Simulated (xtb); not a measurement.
# Molecular dynamics of CH$_{2}$BFO$_{2}$

The run: molecular dynamics of CH$_{2}$BFO$_{2}$, SMILES FB1OCO1. Method and program: GFN0-xTB (xtb 6.7.1).

The geometry was optimised with GFN2-xTB.

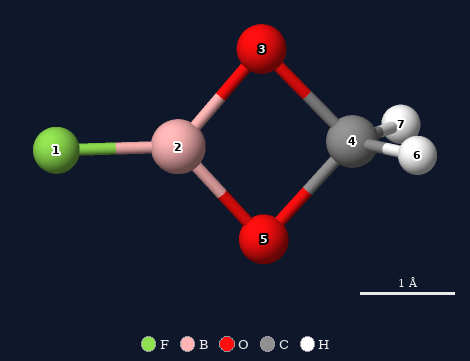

**Figure 1.** The input geometry (ball-and-stick view, seen at a tilt; atoms are numbered from 1 in the order of the input). Bond lengths as drawn: B–F 1.31 Å, B–O 1.38 Å, C–H 1.09 Å and C–O 1.41 Å.

**Input (in.coord)**
```
$coord angs
    -1.5369900    -1.7707090     0.2346110  F
    -0.6786940    -0.7935380     0.1005130  B
    -0.6978530     0.3264370    -0.6984720  O
     0.5483810     0.6052500    -0.0907220  C
     0.5300600    -0.5578670     0.7140070  O
     0.5254610     1.5209700     0.5026840  H
     1.3708360     0.6014570    -0.8083210  H
$end
```

**File detailed.inp**
```
$md
   temp=100
   time=0.2
   step=2
   dump=10
   hmass=2
   shake=0
   nvt=false
   sccacc=1
$end
```

Hardware: 1 thread of Arm Neoverse V1, 24 GiB of memory available, shared host.

Launch command:
```bash
xtb in.coord --gfn 0 --md -I detailed.inp -P 1 | tee in.out
```

**What the program printed**
```
* xtb version 6.7.1
   ID    Z sym.   atoms
    1    9 F      1
    2    5 B      2
    3    8 O      3, 5
    4    6 C      4
    5    1 H      6, 7

           -------------------------------------------------
          |                Calculation Setup                |
           -------------------------------------------------

          program call               : xtb in.coord --gfn 0 --md -I detailed.inp -P 1
          coordinate file            : in.coord
          omp threads                :                     1

           -------------------------------------------------
          |                 G F N 0 - x T B                 |
           -------------------------------------------------

      * Hamiltonian:
        H0-scaling (s, p, d)           2.000000    2.486800    2.270000
        zeta-weighting                 1.000000
      * Dispersion:
        s8                             2.850000
        a1                             0.800000
        a2                             4.600000
        s9                             0.000000
      * Repulsion:
        kExp                           1.500000
        rExp                           1.000000
      * Coulomb:
        alpha                          0.000000
        third order                    atomic
        anisotropic                    false
      * Polar bond correction:
        rad-shift                      0.053700
        strength                      -0.012900
        en-exp                         3.484700
        en-scale                       0.509700

          ...................................................
          :                      SETUP                      :
          :.................................................:
          :  # basis functions                  24          :
          :  # atomic orbitals                  24          :
          :  # shells                           14          :
          :  # electrons                        28          :
          :  electronic temp.          300.0000000     K    :
          :  accuracy                    1.0000000          :
          :  -> integral cutoff          0.2500000E+02      :
          :  -> integral neglect         0.1000000E-07      :
          ...................................................
  Checking positiv definite overlap ...  done.

         #    Occupation            Energy/Eh            Energy/eV
      -------------------------------------------------------------
         1        2.0000           -0.8188982             -22.2834
       ...           ...                  ...                  ...
         8        2.0000           -0.4959158             -13.4946
         9        2.0000           -0.4557873             -12.4026
        10        2.0000           -0.4526749             -12.3179
        11        2.0000           -0.4482439             -12.1973
        12        2.0000           -0.4257425             -11.5850
        13        2.0000           -0.4253874             -11.5754
        14        2.0000           -0.4191348             -11.4052 (HOMO)
        15                         -0.1759665              -4.7883 (LUMO)
        16                         -0.1261845              -3.4337
        17                         -0.0926998              -2.5225
        18                         -0.0894520              -2.4341
        19                          0.0101518               0.2762
       ...                                ...                  ...
        24                          0.4973942              13.5348
      -------------------------------------------------------------
                  HL-Gap            0.2431684 Eh            6.6169 eV
             Fermi-level            0.0000000 Eh            0.0000 eV

 EHT (total)                   0 d,  0 h,  0 min,  0.001 sec
 EHT setup                      ...        0 min,  0.000 sec (  5.714%)
 Coordination number            ...        0 min,  0.000 sec (  1.665%)
 EEQ model density              ...        0 min,  0.000 sec (  2.035%)
 D4 Dispersion                  ...        0 min,  0.000 sec ( 10.010%)
 Integral evaluation            ...        0 min,  0.000 sec ( 20.346%)
 Cholesky factorization         ...        0 min,  0.000 sec (  2.419%)
 Zeroth order Hamiltonian       ...        0 min,  0.000 sec ( 18.558%)
 Gradient calculation           ...        0 min,  0.000 sec ( 33.137%)

         :::::::::::::::::::::::::::::::::::::::::::::::::::::
         ::                     SUMMARY                     ::
         :::::::::::::::::::::::::::::::::::::::::::::::::::::
         :: total energy             -15.002116973400 Eh    ::
         :: gradient norm              0.062620351587 Eh/a0 ::
         :: HOMO-LUMO gap              6.616947905620 eV    ::
         ::.................................................::
         :: H0 energy                -15.017832559199 Eh    ::
         :: repulsion energy           0.109607990341 Eh    ::
         :: electrostat energy        -0.036839639104 Eh    ::
         :: -> Gsolv                   0.000000000000 Eh    ::
         ::    -> Gsasa                0.000000000000 Eh    ::
         ::    -> Gshift               0.000000000000 Eh    ::
         :: dispersion energy         -0.001266285555 Eh    ::
         :: short-range corr.         -0.055786479882 Eh    ::
         :: add. restraining           0.000000000000 Eh    ::
         :: total charge              -0.000000000000 e     ::
         :::::::::::::::::::::::::::::::::::::::::::::::::::::

           -------------------------------------------------
          |                Property Printout                |
           -------------------------------------------------

    * Orbital Energies and Occupations

         #    Occupation            Energy/Eh            Energy/eV
      -------------------------------------------------------------
         1        2.0000           -0.8188982             -22.2834
         2        2.0000           -0.6847132             -18.6320
         3        2.0000           -0.6674067             -18.1611
         4        2.0000           -0.6011427             -16.3579
         5        2.0000           -0.5585588             -15.1992
         6        2.0000           -0.5310341             -14.4502
         7        2.0000           -0.5242759             -14.2663
         8        2.0000           -0.4959158             -13.4946
         9        2.0000           -0.4557873             -12.4026
        10        2.0000           -0.4526749             -12.3179
        11        2.0000           -0.4482439             -12.1973
        12        2.0000           -0.4257425             -11.5850
        13        2.0000           -0.4253874             -11.5754
        14        2.0000           -0.4191348             -11.4052 (HOMO)
        15                         -0.1759665              -4.7883 (LUMO)
        16                         -0.1261845              -3.4337
        17                         -0.0926998              -2.5225
        18                         -0.0894520              -2.4341
        19                          0.0101518               0.2762
        20                          0.0698248               1.9000
        21                          0.1326385               3.6093
        22                          0.2755600               7.4984
        23                          0.3008754               8.1872
        24                          0.4973942              13.5348
      -------------------------------------------------------------
                  HL-Gap            0.2431684 Eh            6.6169 eV
             Fermi-level            0.0000000 Eh            0.0000 eV

     #   Z          covCN         q      C6AA      α(0)
     1   9          0.722    -0.160    10.890     3.802
     2   5          3.016     0.202    31.180     9.089
     3   8          1.643    -0.253    18.066     5.749
     4   6          4.268     0.362    17.135     5.953
     5   8          1.643    -0.253    18.066     5.749
     6   1          0.924     0.050     2.314     2.379
     7   1          0.924     0.050     2.315     2.379

 Mol. C6AA /au·bohr⁶  :        595.443525
 Mol. C8AA /au·bohr⁸  :      14192.126069
 Mol. α(0) /au        :         35.100816

Wiberg/Mayer (AO) data.
largest (>0.10) Wiberg bond orders for each atom

 ---------------------------------------------------------------------------
     #   Z sym  total        # sym  WBO       # sym  WBO       # sym  WBO
 ---------------------------------------------------------------------------
     1   9      1.013 --     2      0.942
     2   5      3.000 --     5      1.000     3      1.000     1      0.942
     3   8      2.093 --     2      1.000     4      0.967
     4   6      3.913 --     6      0.970     7      0.970     3      0.967
                             5      0.967
     5   8      2.093 --     2      1.000     4      0.967
     6   1      1.010 --     4      0.970
     7   1      1.010 --     4      0.970
 ---------------------------------------------------------------------------

Topologies differ in total number of bonds
Writing topology from bond orders to xtbtopo.mol

 dipole moment from electron density (au)
     X       Y       Z
   0.3736   0.4252  -0.0585  total (Debye):    1.446

           -------------------------------------------------
          | TOTAL ENERGY              -15.002116973400 Eh   |
          | GRADIENT NORM               0.062620351587 Eh/α |
          | HOMO-LUMO GAP               6.616947905620 eV   |
           -------------------------------------------------
           -------------------------------------------------
          |               Molecular Dynamics                |
           -------------------------------------------------
 trajectories on xtb.trj or xtb.trj.<n>

 MD time /ps        :    0.20
 dt /fs             :    2.00
 SCC accuracy       :    1.00
 temperature /K     :  100.00
 max steps          :   100
 block length (av.) :  2500
 dumpstep(trj) /fs  :   10.00     5
 dumpstep(coords)/fs: 1000.00   500
 H atoms mass (amu) :     2
 # deg. of freedom  :    21
 SHAKE off
         time (ps)    <Epot>      Ekin   <T>   T     Etot       error
      0    0.00      0.00000   0.0124    0.    0.   -14.98977   -0.0000
 average properties
 Epot               :  -14.849008790523200
 Epot (accurate SCC):  -14.998398378557008
 Ekin               :   7.3550847142224689E-003
 Etot               :  -14.841653705808978
 T                  :   221.19564259207334
 normal exit of md()

------------------------------------------------------------------------
------------------------------------------------------------------------
 total:
 *  cpu-time:     0 d,  0 h,  0 min,  0.075 sec
 * ratio c/w:     1.000 speedup
 SCF:
 *  cpu-time:     0 d,  0 h,  0 min,  0.001 sec
 * ratio c/w:     1.000 speedup
 MD:
 *  cpu-time:     0 d,  0 h,  0 min,  0.066 sec
 * ratio c/w:     1.000 speedup
```

**Standard error**
```
normal termination of xtb
```

**Trajectory as extended XYZ (Å, eV, eV/Å), 20 frames, from step=0 to step=19**
```
7
Properties=species:S:1:pos:R:3 step=0 time_fs=0.0 energy=-408.22840
F    -1.5370   -1.7707    0.2346
B    -0.6787   -0.7935    0.1005
O    -0.6978    0.3264   -0.6985
C     0.5484    0.6052   -0.0907
O     0.5301   -0.5579    0.7140
H     0.5255    1.5210    0.5027
H     1.3708    0.6015   -0.8083
7
Properties=species:S:1:pos:R:3 step=1 time_fs=10.0 energy=-407.99131
F    -1.5743   -1.8073    0.2452
B    -0.6323   -0.7551    0.0674
O    -0.7340    0.3291   -0.7464
C     0.5430    0.6293   -0.0469
O     0.5724   -0.5546    0.7396
H     0.6831    1.4838    0.5087
H     1.2416    0.5283   -0.8657
7
Properties=species:S:1:pos:R:3 step=2 time_fs=20.0 energy=-408.12490
F    -1.5606   -1.7911    0.2406
B    -0.6586   -0.8211    0.0787
O    -0.7359    0.3594   -0.7329
C     0.5337    0.6099   -0.1055
O     0.5710   -0.5688    0.7669
H     0.6547    1.5747    0.4937
H     1.3644    0.6271   -0.8425
7
Properties=species:S:1:pos:R:3 step=3 time_fs=30.0 energy=-408.05765
F    -1.5520   -1.7851    0.2355
B    -0.6356   -0.7952    0.0961
O    -0.7083    0.3430   -0.6647
C     0.5673    0.5808   -0.1435
O     0.5145   -0.5525    0.7216
H     0.4070    1.5456    0.4290
H     1.4344    0.6357   -0.7773
7
Properties=species:S:1:pos:R:3 step=4 time_fs=40.0 energy=-408.17943
F    -1.5530   -1.7933    0.2323
B    -0.6683   -0.7647    0.1068
O    -0.7361    0.3215   -0.6987
C     0.5861    0.6204   -0.0972
O     0.5432   -0.5592    0.7198
H     0.5031    1.5038    0.4214
H     1.4055    0.5782   -0.7899
7
Properties=species:S:1:pos:R:3 step=5 time_fs=50.0 energy=-408.06163
F    -1.5554   -1.8041    0.2322
B    -0.7071   -0.7634    0.1278
O    -0.7295    0.3381   -0.7585
C     0.5235    0.6221   -0.0737
O     0.5960   -0.5729    0.7460
H     0.7158    1.5574    0.4974
H     1.3260    0.5877   -0.8490
7
Properties=species:S:1:pos:R:3 step=6 time_fs=60.0 energy=-408.10584
F    -1.5566   -1.8110    0.2356
B    -0.6569   -0.7384    0.1383
O    -0.6960    0.3444   -0.7280
C     0.5187    0.5883   -0.1070
O     0.5508   -0.5622    0.7257
H     0.6149    1.5331    0.5527
H     1.2891    0.6078   -0.8753
7
Properties=species:S:1:pos:R:3 step=7 time_fs=70.0 energy=-408.03171
F    -1.5319   -1.7828    0.2389
B    -0.6832   -0.7963    0.1192
O    -0.7295    0.3408   -0.6895
C     0.6110    0.6127   -0.1282
O     0.5127   -0.5651    0.7191
H     0.4177    1.4632    0.4416
H     1.4126    0.6288   -0.8201
7
Properties=species:S:1:pos:R:3 step=8 time_fs=80.0 energy=-408.18933
F    -1.5514   -1.8028    0.2497
B    -0.6763   -0.7756    0.0710
O    -0.7406    0.3417   -0.6916
C     0.5735    0.6045   -0.1144
O     0.5443   -0.5655    0.7266
H     0.5419    1.5724    0.3860
H     1.4965    0.6436   -0.7340
7
Properties=species:S:1:pos:R:3 step=9 time_fs=90.0 energy=-408.09243
F    -1.5707   -1.8214    0.2575
B    -0.6571   -0.7759    0.0670
O    -0.7091    0.3602   -0.7264
C     0.5057    0.6164   -0.0808
O     0.5752   -0.5572    0.7290
H     0.6848    1.5907    0.4753
H     1.3417    0.5173   -0.8182
7
Properties=species:S:1:pos:R:3 step=10 time_fs=100.0 energy=-408.06865
F    -1.5508   -1.7953    0.2536
B    -0.6641   -0.8238    0.0998
O    -0.7127    0.3590   -0.7367
C     0.5678    0.6316   -0.0880
O     0.5441   -0.5588    0.7276
H     0.5652    1.4988    0.5566
H     1.2147    0.5509   -0.9023
7
Properties=species:S:1:pos:R:3 step=11 time_fs=110.0 energy=-408.10369
F    -1.5471   -1.7886    0.2502
B    -0.6400   -0.7612    0.0925
O    -0.7278    0.3203   -0.6910
C     0.5736    0.5937   -0.1214
O     0.5136   -0.5658    0.7187
H     0.5210    1.4747    0.4618
H     1.4226    0.7667   -0.8298
7
Properties=species:S:1:pos:R:3 step=12 time_fs=120.0 energy=-408.11191
F    -1.5432   -1.7812    0.2463
B    -0.6916   -0.7653    0.0972
O    -0.7349    0.3256   -0.7055
C     0.5397    0.5971   -0.1333
O     0.5705   -0.5792    0.7292
H     0.4774    1.5565    0.4491
H     1.5141    0.6801   -0.7026
7
Properties=species:S:1:pos:R:3 step=13 time_fs=130.0 energy=-408.09474
F    -1.5612   -1.7977    0.2475
B    -0.6740   -0.7668    0.1311
O    -0.7190    0.3418   -0.7548
C     0.5391    0.6210   -0.0717
O     0.5950   -0.5693    0.7114
H     0.4505    1.5596    0.4987
H     1.2973    0.4899   -0.7803
7
Properties=species:S:1:pos:R:3 step=14 time_fs=140.0 energy=-408.15837
F    -1.5669   -1.8001    0.2506
B    -0.6364   -0.7666    0.1316
O    -0.6970    0.3240   -0.7434
C     0.5273    0.6206   -0.0694
O     0.5508   -0.5640    0.7076
H     0.5885    1.5096    0.4986
H     1.2579    0.6645   -0.8858
7
Properties=species:S:1:pos:R:3 step=15 time_fs=150.0 energy=-408.01896
F    -1.5473   -1.7756    0.2533
B    -0.6859   -0.8201    0.0861
O    -0.7192    0.3067   -0.7045
C     0.5590    0.6295   -0.1380
O     0.5365   -0.5669    0.7367
H     0.5926    1.5006    0.5358
H     1.4375    0.8371   -0.8362
7
Properties=species:S:1:pos:R:3 step=16 time_fs=160.0 energy=-408.15044
F    -1.5727   -1.8036    0.2642
B    -0.6449   -0.7867    0.0532
O    -0.7285    0.3258   -0.6973
C     0.5840    0.6218   -0.1187
O     0.5547   -0.5453    0.7195
H     0.3978    1.5166    0.5115
H     1.4303    0.6279   -0.7724
7
Properties=species:S:1:pos:R:3 step=17 time_fs=170.0 energy=-408.10595
F    -1.5693   -1.8048    0.2668
B    -0.6379   -0.8106    0.0811
O    -0.7103    0.3645   -0.7367
C     0.5164    0.6075   -0.0604
O     0.5809   -0.5519    0.7039
H     0.4886    1.5841    0.3971
H     1.3198    0.5306   -0.7431
7
Properties=species:S:1:pos:R:3 step=18 time_fs=180.0 energy=-408.10341
F    -1.5417   -1.7845    0.2618
B    -0.6577   -0.8072    0.0972
O    -0.7198    0.3380   -0.7475
C     0.5030    0.6495   -0.0804
O     0.5588   -0.5981    0.7305
H     0.6423    1.5722    0.4636
H     1.3452    0.6609   -0.8560
7
Properties=species:S:1:pos:R:3 step=19 time_fs=190.0 energy=-408.07576
F    -1.5355   -1.7879    0.2581
B    -0.6461   -0.7318    0.0820
O    -0.7324    0.2945   -0.7084
C     0.5665    0.6190   -0.1182
O     0.5223   -0.5718    0.7194
H     0.5241    1.4460    0.6087
H     1.3526    0.7315   -0.8805
```

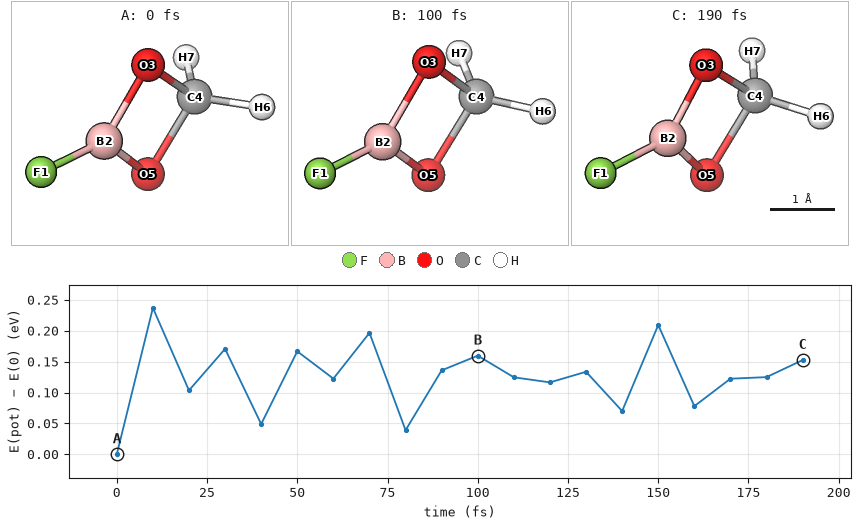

**Figure 2.** Frames of the molecular dynamics (ball-and-stick, seen at a tilt) above the curves, on which the letters mark them. The trajectory kept here has 20 frames over 190 fs. The potential energy ends 0.153 eV above its first value. After an unweighted best fit of the last frame on the first, the root-mean-square displacement is 0.07 Å.

**Key numbers**

| quantity | value |
| --- | --- |
| outcome | finished |
| trajectory | 20 frames kept, 190 fs |
| electrons treated | 28 |
| potential energy (first step) | −15.002117 hartree |
| dispersion energy (first step) | −0.001266 hartree |
| basis functions (first step) | 24 |
| peak memory | 0.073 GiB |

**Remarks**

Settings chosen away from the usual ones: method = gfn0-xtb; task = md; x = {"md_temperature": 100, "md_time": 0.2, "time_step": 2, "md_dump": 10, "hydrogen_mass": 2, "shake": 0, "nvt": "false", "md_scc_accuracy": 1}; geo = {"prev": 1}; partner = base. So short a trajectory is not equilibrated.
